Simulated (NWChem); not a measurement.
**C7H8OSi (SMILES C1=C[C@H]2C=C[Si@H](C=C2)O1) at UPBE-D3(BJ)/jorge-DZP**

What is the energy change on altering one bond length of C7H8OSi at UPBE-D3(BJ)/jorge-DZP? 

Program for the calculation: NWChem 7.3.0.

### 1 The molecule

The species is C7H8OSi (17 atoms), meant as a singlet with charge 0. As SMILES, `C1=C[C@H]2C=C[Si@H](C=C2)O1`. The coordinates come from a GFN2-xTB relaxation.

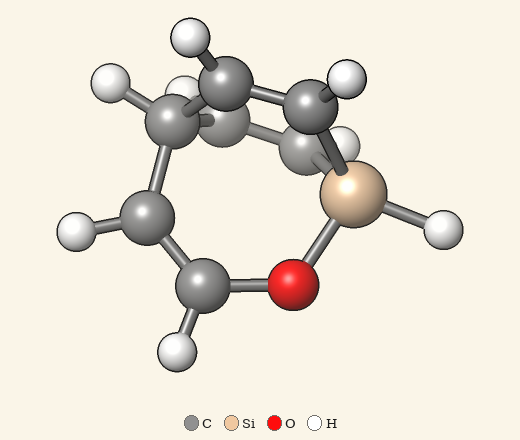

The structure, seen from a chosen angle (carbon grey, silicon light orange, oxygen red, hydrogen white).

### 2 A single-point energy at UPBE-D3(BJ)/jorge-DZP

Contents of struct.xyz:

```xyz
17
C7H8OSi
C     -0.712480    -1.787710     0.000000
C     -1.463190    -0.692980     0.000000
C     -0.974110     0.746540     0.000000
C     -0.182880     0.993460     1.262520
C      1.043590     0.513140     1.431360
Si     1.636060    -0.553320     0.000000
C      1.043590     0.513140    -1.431360
C     -0.182880     0.993460    -1.262520
O      0.632490    -1.869280     0.000000
H     -1.174010    -2.769640     0.000000
H     -2.533590    -0.830010     0.000000
H     -1.852770     1.397450     0.000000
H     -0.688340     1.569390     2.028920
H      1.581610     0.700160     2.348370
H      2.933610    -1.193370     0.000000
H      1.581610     0.700160    -2.348370
H     -0.688340     1.569390    -2.028920
```

Contents of struct.nw:

```
start struct
title "C7H8OSi"
memory total 2900 mb

geometry units angstroms noautosym nocenter noautoz
  load format xyz struct.xyz
end

basis spherical bse
  * library jorge-DZP
end

dft
  xc xpbe96 cpbe96
  mult 1
  odft
  disp vdw 4
  grid fine
end

task dft energy
```

Started as:

```bash
$ nwchem struct.nw > struct.out
```

What it wrote:

```text
[...]
          Wavefunction type:  spin polarized.
          No. of atoms     :    17
          No. of electrons :    72
[...]
          Charge           :     0
          Spin multiplicity:     1
[...]
          AO basis - number of functions:   184
[...]
              XC Information
              --------------
          PerdewBurkeErnzerhof Exchange Functional  1.000
            Perdew 1991 LDA Correlation Functional  1.000 local
           PerdewBurkeErnz. Correlation Functional  1.000 non-local
[...]
 d= 0,ls=0.0,diis     1   -635.5970932222 -1.16D+03  4.96D-03  6.77D-01    20.2
[...]
 d= 0,ls=0.0,diis    10   -635.7046371384 -8.70D-07  3.74D-06  6.95D-07   163.5
[...]
         Total DFT energy =     -635.704637138366
      One electron energy =    -1904.732731705791
           Coulomb energy =      818.159129874796
    Exchange-Corr. energy =      -70.002356978448
 Nuclear repulsion energy =      520.892777263096
    Dispersion correction =       -0.021455592020
[...]
      <S2> =     -0.0000 (Exact =     0.0000)
[...]
```

Run time: 2.7 min. Hardware: 1 thread of Intel Xeon 6975P-C (Granite Rapids), shared host; peak memory 0.14 GiB.

### 3 The distorted shape

Contents of geom.nw:

```
start geom
title "C7H8OSi PBE"
memory stack 1160 mb heap 290 mb global 1450 mb

geometry units au noautosym nocenter noautoz
   C     -1.10759683    -3.65036884     0.36207153
   C     -2.52623313    -1.58163085     0.36207153
   C     -1.60200587     1.13866770     0.36207153
   C     -0.10679787     1.60527888     2.74788855
   C      2.21089453     0.69760563     3.06694991
   Si     3.33050057    -1.31771170     0.36207153
   C      2.21089453     0.69760563    -2.34280686
   C     -0.10679787     1.60527888    -2.02374550
   O      1.43402812    -3.80451569     0.36207153
   H     -1.97976213    -5.50594761     0.36207153
   H     -4.54899597    -1.84058002     0.36207153
   H     -3.26243263     2.36871123     0.36207153
   H     -1.06197884     2.69363074     4.19617465
   H      3.22760498     1.05102221     4.79984766
   H      5.78251470    -2.52723090     0.36207153
   H      3.22760498     1.05102221    -4.07570461
   H     -1.30077408     2.96571728    -3.83410313
end

basis spherical bse
   * library jorge-DZP
end

dft
   xc xpbe96 cpbe96
   mult 1
   odft
   disp vdw 4
   grid fine
end

task dft energy
```

Started as:

```bash
$ nwchem geom.nw > geom.out
```

What it wrote:

```text
[...]
          Wavefunction type:  spin polarized.
          No. of atoms     :    17
          No. of electrons :    72
[...]
          Charge           :     0
          Spin multiplicity:     1
[...]
          AO basis - number of functions:   184
[...]
              XC Information
              --------------
          PerdewBurkeErnzerhof Exchange Functional  1.000
            Perdew 1991 LDA Correlation Functional  1.000 local
           PerdewBurkeErnz. Correlation Functional  1.000 non-local
[...]
 d= 0,ls=0.0,diis     1   -635.5711464642 -1.16D+03  5.03D-03  6.82D-01    19.5
[...]
 d= 0,ls=0.0,diis    11   -635.6826393093 -4.71D-07  1.11D-06  7.69D-08   178.5
[...]
         Total DFT energy =     -635.682639309343
      One electron energy =    -1902.039096519270
           Coulomb energy =      816.723952762681
    Exchange-Corr. energy =      -69.922568750240
 Nuclear repulsion energy =      519.576526497669
    Dispersion correction =       -0.021453300182
[...]
      <S2> =     -0.0000 (Exact =     0.0000)
[...]
```

Run time: 3 min. Hardware: 1 thread of Intel Xeon 6975P-C (Granite Rapids), shared host; peak memory 0.14 GiB.

### 4 Results

Level: UPBE-D3(BJ)/jorge-DZP.

| quantity | value |
| --- | --- |
| first shape: total energy | -635.70464 Eh |
| first shape: dipole moment | 1.20 D |
| first shape: HOMO energy | -5.08 eV |
| first shape: LUMO energy | -1.75 eV |
| first shape: HOMO–LUMO gap | 3.33 eV |
| first shape: dispersion energy | -56.33 kJ/mol |
| distorted shape: total energy | -635.68264 Eh |
| distorted shape: dipole moment | 1.00 D |
| distorted shape: HOMO energy | -5.13 eV |
| distorted shape: LUMO energy | -1.79 eV |
| distorted shape: HOMO–LUMO gap | 3.34 eV |
| distorted shape: dispersion energy | -56.33 kJ/mol |
| energy change with the C8–H17 bond stretched from 1.084 to 1.355 Å | 0.599 eV |

**Reading.** With the C8–H17 bond stretched from 1.084 to 1.355 Å the energy rises by 0.60 eV (13.8 kcal/mol). The first shape isn't relaxed at this level, so the change isn't measured from a minimum.
